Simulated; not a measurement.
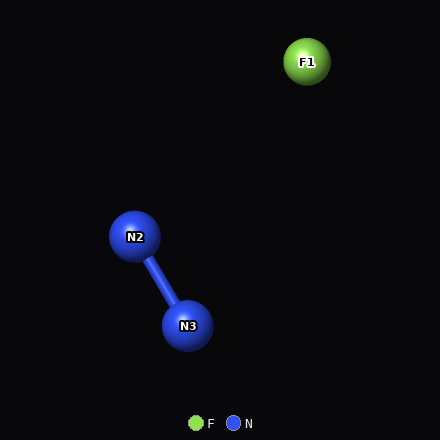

The system is the pair F···N₂, charge −1; the picture shows the reference structure. 
- The turn is about an axis along (−0.98, 0.18, 0.00) in the frame of the relaxed pair, normal to the line between the partners.
- Coordinates scanned: (1) distance N2···F1; (2) turn of F1 about N2.
- Grid: 15 × 15 points. At 7 points there is no value.
- Energies are in kJ/mol, from the ion and the molecule far apart, frozen as in the relaxed pair, each in its own basis (no counterpoise correction).
- All numbers below come from an electronic-structure code, RKS B3LYP-D4/def2-TZVPD.

Its coordinates:

```csv
atom,x (Å),y (Å),z (Å)
F,-0.0144,-0.0781,-1.8517
N,0.0943,0.5139,0.6688
N,-0.0799,-0.4357,1.1828
```

Range: distance N2···F1 from 2.177 to 4.177 Å; turn of F1 about N2 from −90.0 to 90.0°.

**What will the energy surface look like?**

The lowest grid point is at distance N2···F1 = 3.090 Å, turn of F1 about N2 = 51.4°, −17.2 kJ/mol from the ion and the molecule far apart, frozen as in the relaxed pair, each in its own basis (no counterpoise correction). Some other grid points that lie below all their computed neighbours, which need not make them true minima: distance N2···F1 = 2.650 Å, turn of F1 about N2 = 0.0° (0.037 kJ/mol higher). The highest grid point, distance N2···F1 = 2.523 Å, turn of F1 about N2 = 90.0°, lies 377.8 kJ/mol above the lowest.

| turn of F1 about N2 ↓, distance N2···F1 → | 2.177 | 2.226 | 2.308 | 2.408 | 2.523 | 2.650 | 2.788 | 2.935 | 3.090 | 3.254 | 3.425 | 3.604 | 3.789 | 3.980 | 4.177 |
| --- | --- | --- | --- | --- | --- | --- | --- | --- | --- | --- | --- | --- | --- | --- | --- |
| 90.0 | – | – | – | – | 360.7 | 248.3 | 157.1 | 92.6 | 51.0 | 25.8 | 11.7 | 4.3 | 0.7 | −0.7 | −1.2 |
| 77.1 | – | – | – | 208.9 | 145.4 | 92.3 | 52.4 | 25.5 | 9.1 | 0.0 | −4.4 | −5.9 | −6.0 | −5.3 | −4.5 |
| 64.3 | 174.2 | 146.4 | 107.0 | 69.8 | 38.9 | 16.0 | 0.8 | −8.0 | −12.3 | −13.6 | −13.1 | −11.7 | −10.0 | −8.3 | −6.8 |
| 51.4 | 90.3 | 71.1 | 45.3 | 22.6 | 5.2 | −6.4 | −13.3 | −16.4 | −17.2 | −16.4 | −14.8 | −12.9 | −10.9 | −9.1 | −7.6 |
| 38.6 | 53.6 | 40.2 | 22.7 | 7.6 | −3.6 | −10.8 | −14.8 | −16.3 | −16.3 | −15.2 | −13.7 | −12.0 | −10.4 | −8.8 | −7.5 |
| 25.7 | 25.7 | 17.3 | 6.5 | −2.7 | −9.3 | −13.4 | −15.3 | −15.7 | −15.1 | −13.9 | −12.5 | −10.9 | −9.5 | −8.2 | −7.0 |
| 12.9 | 4.0 | −0.7 | −6.7 | −11.5 | −14.6 | −16.1 | −16.3 | −15.7 | −14.4 | −13.0 | −11.4 | −9.9 | −8.6 | −7.4 | −6.3 |
| 0.0 | −7.1 | −9.9 | −13.4 | −15.8 | −17.1 | −17.1 | −16.3 | −15.0 | −13.4 | −11.8 | −10.2 | −8.7 | −7.5 | −6.4 | −5.4 |
| −12.9 | −7.5 | −9.9 | −12.8 | −14.7 | −15.5 | −15.3 | −14.4 | −13.0 | −11.5 | −9.9 | −8.5 | −7.2 | −6.0 | −5.1 | −4.3 |
| −25.7 | 0.5 | −2.5 | −6.2 | −9.0 | −10.5 | −10.9 | −10.6 | −9.7 | −8.6 | −7.4 | −6.2 | −5.2 | −4.3 | −3.6 | −3.0 |
| −38.6 | 13.7 | 9.4 | 4.0 | −0.4 | −3.4 | −5.0 | −5.7 | −5.6 | −5.2 | −4.5 | −3.8 | −3.1 | −2.6 | −2.1 | −1.7 |
| −51.4 | 28.0 | 22.3 | 14.9 | 8.6 | 3.9 | 0.8 | −0.9 | −1.7 | −2.0 | −1.9 | −1.6 | −1.3 | −1.0 | −0.7 | −0.5 |
| −64.3 | 39.0 | 32.1 | 23.1 | 15.2 | 9.2 | 5.1 | 2.5 | 1.0 | 0.2 | −0.1 | −0.2 | −0.1 | 0.0 | 0.1 | 0.2 |
| −77.1 | 42.4 | 35.1 | 25.6 | 17.2 | 10.8 | 6.3 | 3.5 | 1.8 | 0.8 | 0.4 | 0.3 | 0.3 | 0.3 | 0.4 | 0.4 |
| −90.0 | 36.6 | 30.0 | 21.3 | 13.8 | 8.1 | 4.2 | 1.7 | 0.4 | −0.3 | −0.5 | −0.5 | −0.3 | −0.2 | 0.0 | 0.1 |

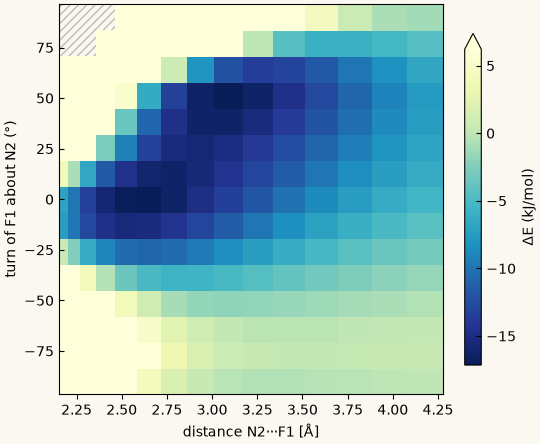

In the figure: one coloured cell a grid point, one colour for all values above the top of the scale, hatched blanks where no value was computed.

Each point was launched as `dft run input.yaml --threads 1 --pin off --max-ram 2560MiB --backend cpu --events-out ev --progress --plain --runs-dir out`. Time for the 218 points that were run: 4.9 min on 1 thread of Intel(R) Xeon(R) Platinum 8488C (Sapphire Rapids), with other jobs on the host.
